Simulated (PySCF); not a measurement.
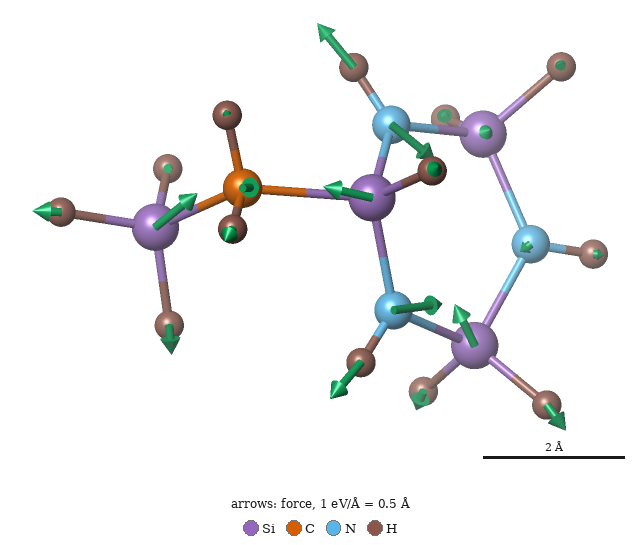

Starting geometry of CH₁₃N₃Si₄ with the computed forces as green arrows. Style: ball-and-stick. Shown at a tilt.

The start comes from GFN2-xTB. Its atoms were then displaced at random by about 0.01 Å.

Level of theory: PBE0-D3(BJ)/def2-SVP geometry optimisation, gas phase (PySCF). 

**What follows when this structure is relaxed?**

It isn't relaxed: the largest force vector, on an N atom, is 2.00 eV/Å. The final displacements have little in common with the starting forces (cosine between the two patterns 0.03). Over 18 geometry steps the energy falls by 7.72 kcal/mol. An H atom moves most after the best rigid fit: 0.69 Å. Largest moves by element: H 0.69 Å, N 0.20 Å, Si 0.20 Å, C 0.09 Å. Among the contacts that change: H–Si 1.449 → 1.496 Å, C–Si 1.923 → 1.880 Å, N–Si 1.708 → 1.748 Å, H–N 0.983 → 1.016 Å. Among the angles between lasting bonds that change: H–Si–H 112.6° → 107.0°, Si–N–H 113.9° → 118.7°, Si–N–Si 125.9° → 121.5°. Among other motions, torsion angles change about N–Si by about 25°, N–Si by about 20°.

Run time: the PBE0-D3(BJ)/def2-SVP geometry optimisation behind this (21 atoms in its input) took 17 min (wall time) on one thread of Intel Xeon at 2.5 GHz, with a peak memory of 0.95 GiB. The host was shared, so the time is rough.
